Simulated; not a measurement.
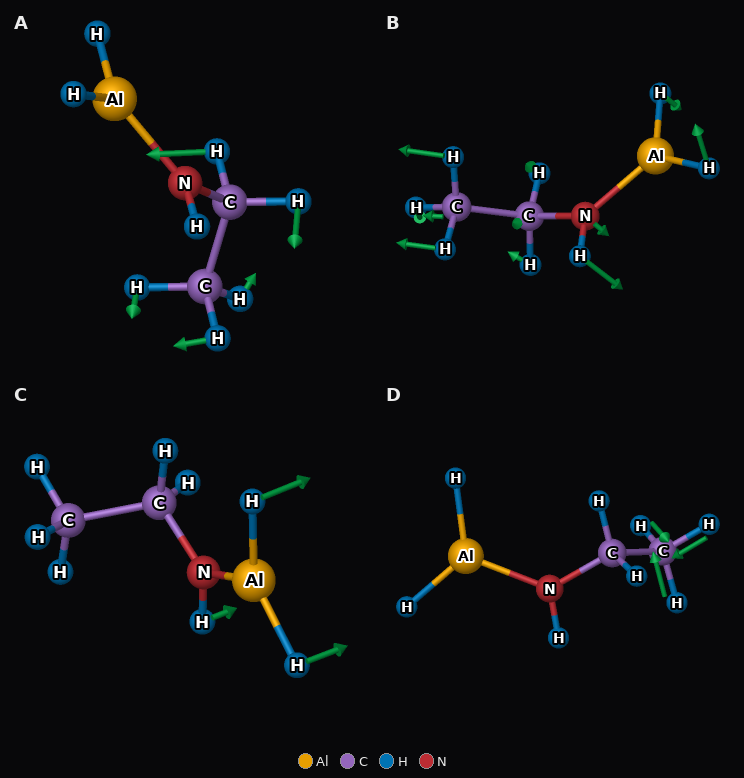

4 normal modes of one molecule or complex, as arrows. Harmonic vibrations computed with RKS PBE0-D4/def2-TZVP at a stationary point of the same level.

Match the panels to the wavenumbers 404 cm⁻¹, 595 cm⁻¹, 1503 cm⁻¹, 3040 cm⁻¹.

A: 1503 cm⁻¹, H–C–H bending
B: 404 cm⁻¹
C: 595 cm⁻¹, a torsion or out-of-plane motion in which bond lengths and bond angles hardly change
D: 3040 cm⁻¹, in-phase stretching of 3 C–H bonds

Time and hardware: the PBE0-D4/def2-TZVP vibrational analysis behind this (12 atoms in its input) took 1.8 min on 4 threads of Arm Neoverse V2. The host was shared, so the time is rough. The program was a development build.
